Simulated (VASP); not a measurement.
# Potential calculation of MgS

MgS (Fm-3m, 2 atoms in the cell), computed with Kohn-Sham DFT of a periodic cell, PBE, VASP PAW PBE potentials, recommended, no spin polarisation (VASP 6.6.1).

The structure was built on a prototype by a generator; it need not be a known phase.

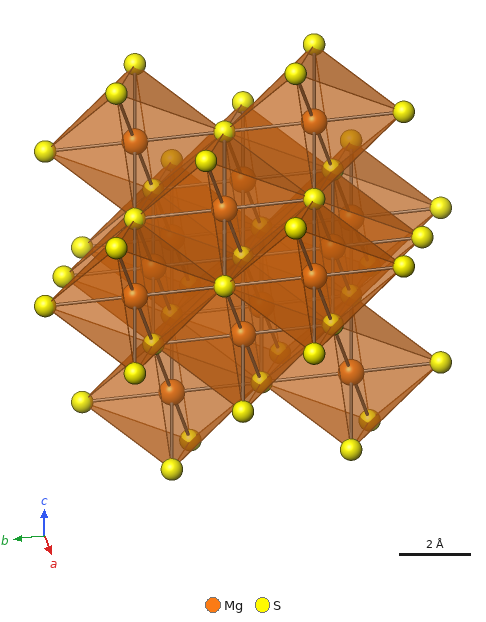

Fig. 1: The input geometry (polyhedral view of the cell 4 times as large as that of the calculation, set on its symmetry axes, seen at an oblique angle; polyhedra are completed across the faces of the cell).

Summary

| quantity | value |
| --- | --- |
| outcome | converged |
| space group (tolerance 0.01 Å) | Fm-3m (225) |
| electrons treated | 8 |
| free energy | −8.5001 eV |
| Fermi energy of the self-consistent step | 3.907 eV |
| gap on the k-point mesh | 2.79 eV |
| pressure | 1.48 GPa |
| largest force (length of the vector) | under 0.001 eV/Å |
| hardware | 1 thread of Intel Xeon @ 2.50GHz (Skylake/Cascade Lake), 128 GiB of memory available, shared host |
| wall time | 15 s |
| peak memory | 0.16 GiB |

INCAR
```
SYSTEM = MgS
  PREC = Accurate
  ENCUT = 520
  EDIFF = 1E-6
  ISMEAR = 0
  SIGMA = 0.02
  LREAL = .FALSE.
  LASPH = .TRUE.
  NELM = 100
  ALGO = Fast
  ISIF = 2
  LWAVE = .FALSE.
  LCHARG = .TRUE.
  GGA = PE
  LVHAR = .TRUE.
```

KPOINTS
```
Automatic mesh
0
G
  10 10 10
  0 0 0
```

POSCAR
```
MgS
1.0
    0.0000000000      2.5950000000      2.5950000000
    2.5950000000      0.0000000000      2.5950000000
    2.5950000000      2.5950000000      0.0000000000
Mg S
1 1
Direct
    0.0000000000      0.0000000000      0.0000000000
    0.5000000000      0.5000000000      0.5000000000
```

Launched with:
```bash
cat potpaw_PBE.64/Mg/POTCAR potpaw_PBE.64/S/POTCAR > POTCAR
mpirun -np 1 vasp_std > vasp.out
```

OSZICAR
```
N       E                     dE             d eps       ncg     rms          rms(c)
DAV:   1     0.232607367699E+02    0.23261E+02   -0.37398E+03   792   0.817E+02
DAV:   2    -0.794370736855E+01   -0.31204E+02   -0.29467E+02  1000   0.109E+02
DAV:   3    -0.889841309690E+01   -0.95471E+00   -0.95471E+00   984   0.257E+01
DAV:   4    -0.890241852054E+01   -0.40054E-02   -0.40054E-02  1176   0.186E+00
DAV:   5    -0.890242149270E+01   -0.29722E-05   -0.29722E-05  1024   0.469E-02    0.444E+00
RMM:   6    -0.853822989201E+01    0.36419E+00   -0.47014E-01   754   0.402E+00    0.347E+00
RMM:   7    -0.850074204395E+01    0.37488E-01   -0.25153E-01   763   0.312E+00    0.217E+00
RMM:   8    -0.850210859341E+01   -0.13665E-02   -0.24931E-02   778   0.126E+00    0.712E-01
RMM:   9    -0.849998651262E+01    0.21221E-02   -0.46822E-03   857   0.500E-01    0.195E-01
RMM:  10    -0.850005570611E+01   -0.69193E-04   -0.14151E-03   880   0.289E-01    0.662E-02
RMM:  11    -0.850006963747E+01   -0.13931E-04   -0.12329E-04   931   0.108E-01    0.659E-02
RMM:  12    -0.850005989716E+01    0.97403E-05   -0.29115E-05   891   0.516E-02    0.259E-02
RMM:  13    -0.850005803583E+01    0.18613E-05   -0.15395E-05   858   0.327E-02    0.468E-03
RMM:  14    -0.850005797850E+01    0.57320E-07   -0.15681E-06   616   0.124E-02
   1 F= -.85000580E+01 E0= -.85000580E+01  d E =-.403031E-18
```

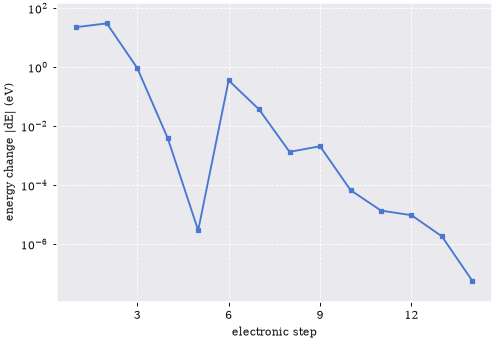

Fig. 2: Convergence of the self-consistent field: energy change |dE| against the electronic step. It takes 14 electronic steps. The density is held fixed in the first few steps, and dE rises again when its update begins.

Parts of OUTCAR
```
SYSTEM = MgS
   PREC = Accurate
   ENCUT = 520
   EDIFF = 1E-6
   ISMEAR = 0
   LREAL = .FALSE.
   LASPH = .TRUE.
   NELM = 100
   ISIF = 2
   GGA = PE

 ion  position               nearest neighbor table
   1  0.000  0.000  0.000-   2 2.60   2 2.60   2 2.60   2 2.60   2 2.60   2 2.60
   2  0.500  0.500  0.500-   1 2.60   1 2.60   1 2.60   1 2.60   1 2.60   1 2.60

  LATTYP: Found a face centered cubic cell.
 ALAT       =     5.1900000000

  Lattice vectors:

 A1 = (   0.0000000000,   2.5950000000,   2.5950000000)
 A2 = (   2.5950000000,   0.0000000000,   2.5950000000)
 A3 = (   2.5950000000,   2.5950000000,   0.0000000000)

Analysis of symmetry for initial positions (statically):
=====================================================================
 Subroutine PRICEL returns:
 Original cell was already a primitive cell.

 Routine SETGRP: Setting up the symmetry group for a
 face centered cubic supercell.

 Subroutine GETGRP returns: Found 48 space group operations
 (whereof 48 operations were pure point group operations)
 out of a pool of 48 trial point group operations.

The static configuration has the point symmetry O_h .

Analysis of symmetry for dynamics (positions and initial velocities):
=====================================================================
 Subroutine PRICEL returns:
 Original cell was already a primitive cell.

 Routine SETGRP: Setting up the symmetry group for a
 face centered cubic supercell.

 Subroutine GETGRP returns: Found 48 space group operations
 (whereof 48 operations were pure point group operations)
 out of a pool of 48 trial point group operations.

The dynamic configuration has the point symmetry O_h .

 Subroutine INISYM returns: Found 48 space group operations
 (whereof 48 operations are pure point group operations),
 and found     1 'primitive' translations

----------------------------------------------------------------------------------------

                                     Primitive cell

  volume of cell :      34.9496

  direct lattice vectors                    reciprocal lattice vectors
     0.000000000  2.595000000  2.595000000    -0.192678227  0.192678227  0.192678227
     2.595000000  0.000000000  2.595000000     0.192678227 -0.192678227  0.192678227
     2.595000000  2.595000000  0.000000000     0.192678227  0.192678227 -0.192678227

  length of vectors
     3.669884194  3.669884194  3.669884194     0.333728479  0.333728479  0.333728479

  position of ions in fractional coordinates (direct lattice)
     0.000000000  0.000000000  0.000000000
     0.500000000  0.500000000  0.500000000

  ion indices of the primitive-cell ions
   primitive index   ion index
                 1           1
                 2           2

----------------------------------------------------------------------------------------

 KPOINTS: Automatic mesh

Automatic generation of k-mesh.
 Grid dimensions read from file:
 generate k-points for:   10   10   10

 Generating k-lattice:

  Cartesian coordinates                     Fractional coordinates (reciprocal lattice)
    -0.019267823  0.019267823  0.019267823     0.100000000  0.000000000  0.000000000
     0.019267823 -0.019267823  0.019267823     0.000000000  0.100000000  0.000000000
     0.019267823  0.019267823 -0.019267823     0.000000000  0.000000000  0.100000000

  Length of vectors
     0.033372848  0.033372848  0.033372848

  Shift w.r.t. Gamma in fractional coordinates (k-lattice)
     0.000000000  0.000000000  0.000000000

 Subroutine IBZKPT returns following result:
 ===========================================

 Found     47 irreducible k-points:

 Following reciprocal coordinates:
            Coordinates               Weight
  0.000000  0.000000  0.000000      1.000000
  0.100000  0.000000  0.000000      8.000000
  0.200000  0.000000  0.000000      8.000000
  0.300000  0.000000  0.000000      8.000000
  0.400000  0.000000  0.000000      8.000000
  0.500000  0.000000  0.000000      4.000000
  0.100000  0.100000  0.000000      6.000000
  0.200000  0.100000  0.000000     24.000000
  0.300000  0.100000  0.000000     24.000000
  0.400000  0.100000  0.000000     24.000000
  0.500000  0.100000  0.000000     24.000000
 -0.400000  0.100000  0.000000     24.000000
 -0.300000  0.100000  0.000000     24.000000
 -0.200000  0.100000  0.000000     24.000000
 -0.100000  0.100000  0.000000     12.000000
  0.200000  0.200000  0.000000      6.000000
  0.300000  0.200000  0.000000     24.000000
  0.400000  0.200000  0.000000     24.000000
  0.500000  0.200000  0.000000     24.000000
 -0.400000  0.200000  0.000000     24.000000
 -0.300000  0.200000  0.000000     24.000000
 -0.200000  0.200000  0.000000     12.000000
  0.300000  0.300000  0.000000      6.000000
  0.400000  0.300000  0.000000     24.000000
 [... further k-points ...]
   k-points           NKPTS =     47   k-points in BZ     NKDIM =     47   number of bands    NBANDS=      8
   number of dos      NEDOS =    301   number of ions     NIONS =      2
   total plane-waves  NPLWV =  21952
   dimension x,y,z NGX =    28 NGY =   28 NGZ =   28
   dimension x,y,z NGXF=    56 NGYF=   56 NGZF=   56
   ions per type =               1   1
   NGX,Y,Z   is equivalent  to a cutoff of  12.68, 12.68, 12.68 a.u.
   NGXF,Y,Z  is equivalent  to a cutoff of  25.37, 25.37, 25.37 a.u.
 SYSTEM =  MgS
   PREC   = accura    normal or accurate (medium, high low for compatibility)
   ISTART =      0    job   : 0-new  1-cont  2-samecut
   ICHARG =      2    charge: 1-file 2-atom 10-const
   ISPIN  =      1    spin polarized calculation?
   LNONCOLLINEAR =      F non collinear calculations
   LSORBIT =      F    spin-orbit coupling
   LASPH  =      T    aspherical Exc in radial PAW
   ENCUT  =  520.0 eV  38.22 Ry    6.18 a.u.   6.82  6.82  6.82*2*pi/ulx,y,z
   NELM   =    100;   NELMIN=  2; NELMDL= -5     # of ELM steps
   EDIFF  = 0.1E-05   stopping-criterion for ELM
   LREAL  =      F    real-space projection
   EDIFFG = 0.1E-04   stopping-criterion for IOM
   NSW    =      0    number of steps for IOM
   IBRION =     -1    ionic relax: 0-MD 1-quasi-New 2-CG
   NFREE  =      0    steps in history (QN), initial steepest desc. (CG)
   ISIF   =      2    stress and relaxation
   ISYM   =      2    0-nonsym 1-usesym 2-fastsym
   POTIM  = 0.5000    time-step for ionic-motion
   TEBEG  =    0.0;   TEEND  =   0.0 temperature during run
   PSTRESS=    0.0 pullay stress
   NELECT =       8.0000    total number of electrons
   NUPDOWN=      -1.0000    fix difference up-down
   EMIN   =  10.00;   EMAX   =-10.00  energy-range for DOS
   EFERMI =   0.00;   METHOD = LEGACY
   ISMEAR =     0;   SIGMA  =   0.02  broadening in eV -4-tet -1-fermi 0-gaus
   EFERMI_NEDOS =   21; number of points for ismear=-14 and -15
   IALGO  =     68    algorithm
   IMIX   =      4    mixing-type and parameters
     AMIX     =   0.40;   BMIX     =  1.00
     AMIX_MAG =   1.60;   BMIX_MAG =  1.00
  volume/ion in A,a.u.               =      17.47       117.93
  Fermi-wavevector in a.u.,A,eV,Ry     =   1.001438  1.892444 13.644989  1.002878
  Thomas-Fermi vector in A             =   2.133860
   LORBIT       =      0    0 simple, 1 ext, 2 COOP (PROOUT), +10 PAW based schemes
   GGA     = PE    functional components
   LHFCALC =     F    Hartree Fock is set to
   AEXX    =    0.0000 exact exchange contribution
   IVDW    =     0    specifies the selected vdW correction
   LEPSILON=     F    determine dielectric tensor
   LRPA    =     F    only Hartree local field effects (RPA)
 non-spin polarized calculation
 RMM-DIIS sequential band-by-band and
 Gauss-broadening in eV      SIGMA  =   0.02
  energy-cutoff  :      520.00
  volume of cell :       34.95
 maximum number of plane-waves:       960
   NGX = 13   NGY = 13   NGZ = 13

 number of electron       7.9999999 magnetization

 Free energy of the ion-electron system (eV)
  ---------------------------------------------------
  ext. energy  EPLUGINS =         0.00000000
  ---------------------------------------------------
  free energy    TOTEN  =        -8.50005798 eV

  energy without entropy =       -8.50005798  energy(sigma->0) =       -8.50005798

 E-fermi :   3.9068     XC(G=0):  -9.7200     alpha+bet :-10.7484

 val. band max:        3.7935479382   @ k =   0.0000   0.0000   0.0000
 cond. band min:       6.5860581313   @ k =   0.5000   0.5000   0.0000
 fundamental gap:      2.7925101931
 Fermi energy:         3.9067940099

 k-point     1 :       0.0000    0.0000    0.0000
  band No.  band energies     occupation
      1      -8.9171      2.00000
      2       3.7935      2.00000
      3       3.7935      2.00000
      4       3.7935      2.00000
      5       7.5649      0.00000
      6      11.7435      0.00000
      7      11.7435      0.00000
      8      11.7435      0.00000

 k-point     2 :       0.1000    0.0000    0.0000
  band No.  band energies     occupation
      1      -8.8185      2.00000
      2       3.0659      2.00000
      3       3.7259      2.00000
      4       3.7259      2.00000
      5       8.1460      0.00000
      6      11.4895      0.00000
      7      11.9303      0.00000
      8      11.9303      0.00000

 k-point     3 :       0.2000    0.0000    0.0000
  band No.  band energies     occupation
      1      -8.5401      2.00000
      2       1.6755      2.00000
      3       3.5614      2.00000
      4       3.5614      2.00000
      5       8.7748      0.00000
      6      11.6413      0.00000
      7      11.9042      0.00000
      8      11.9042      0.00000

 k-point     4 :       0.3000    0.0000    0.0000
  band No.  band energies     occupation
      1      -8.1435      2.00000
      2       0.3144      2.00000
      3       3.3786      2.00000
      4       3.3786      2.00000
      5       8.6796      0.00000
      6      11.3218      0.00000
      7      11.3219      0.00000
      8      12.7842      0.00000

 k-point     5 :       0.4000    0.0000    0.0000
  band No.  band energies     occupation
      1      -7.7601      2.00000
      2      -0.6932      2.00000
      3       3.2442      2.00000
      4       3.2442      2.00000
      5       8.4457      0.00000
      6      10.8697      0.00000
      7      10.8697      0.00000
      8      13.8091      0.00000

 [... the levels of 18 k-points are left out ...]

 k-point    24 :       0.4000    0.3000    0.0000
  band No.  band energies     occupation
      1      -7.6171      2.00000
      2       0.1700      2.00000
      3       2.1410      2.00000
      4       2.4166      2.00000
      5       7.7549      0.00000
      6       9.0114      0.00000
      7      13.3447      0.00000
      8      14.3411      0.00000

 [... further k-points ...]

------------------------ aborting loop because EDIFF is reached ----------------------------------------

  FORCE on cell =-STRESS in cart. coord.  units (eV):
  Direction    XX          YY          ZZ          XY          YZ          ZX
  --------------------------------------------------------------------------------------
  -------------------------------------------------------------------------------------
  Total        0.3220540      0.3220540      0.3220540      0.0000000     -0.0000000      0.0000000
  in kB       14.7637659     14.7637659     14.7637659      0.0000000     -0.0000000      0.0000000
  external PRESSURE =      14.7637659 kB  Pullay stress =       0.0000000 kB

 VOLUME and BASIS-vectors are now :
 -----------------------------------------------------------------------------
  energy-cutoff  :      520.00
  volume of cell :       34.95
      direct lattice vectors                 reciprocal lattice vectors
     0.000000000  2.595000000  2.595000000    -0.192678227  0.192678227  0.192678227
     2.595000000  0.000000000  2.595000000     0.192678227 -0.192678227  0.192678227
     2.595000000  2.595000000  0.000000000     0.192678227  0.192678227 -0.192678227

 POSITION                                       TOTAL-FORCE (eV/Angst)
 -----------------------------------------------------------------------------------
      0.00000      0.00000      0.00000         0.000000     -0.000000      0.000000
      2.59500      2.59500      2.59500        -0.000000      0.000000     -0.000000
 -----------------------------------------------------------------------------------
    total drift:                                0.000000      0.000000      0.000000

  FREE ENERGIE OF THE ION-ELECTRON SYSTEM (eV)
  ---------------------------------------------------
  free  energy   TOTEN  =        -8.5000579785 eV

  energy  without entropy=       -8.5000579785  energy(sigma->0) =       -8.50005798
```

CONTCAR
```
MgS
   1.00000000000000
     0.0000000000000000    2.5950000000000002    2.5950000000000002
     2.5950000000000002    0.0000000000000000    2.5950000000000002
     2.5950000000000002    2.5950000000000002    0.0000000000000000
  Mg              S
     1     1
Direct
     0.0000000000000000    0.0000000000000000    0.0000000000000000
     0.5000000000000000    0.5000000000000000    0.5000000000000000

  0.00000000E+00  0.00000000E+00  0.00000000E+00
  0.00000000E+00  0.00000000E+00  0.00000000E+00
```
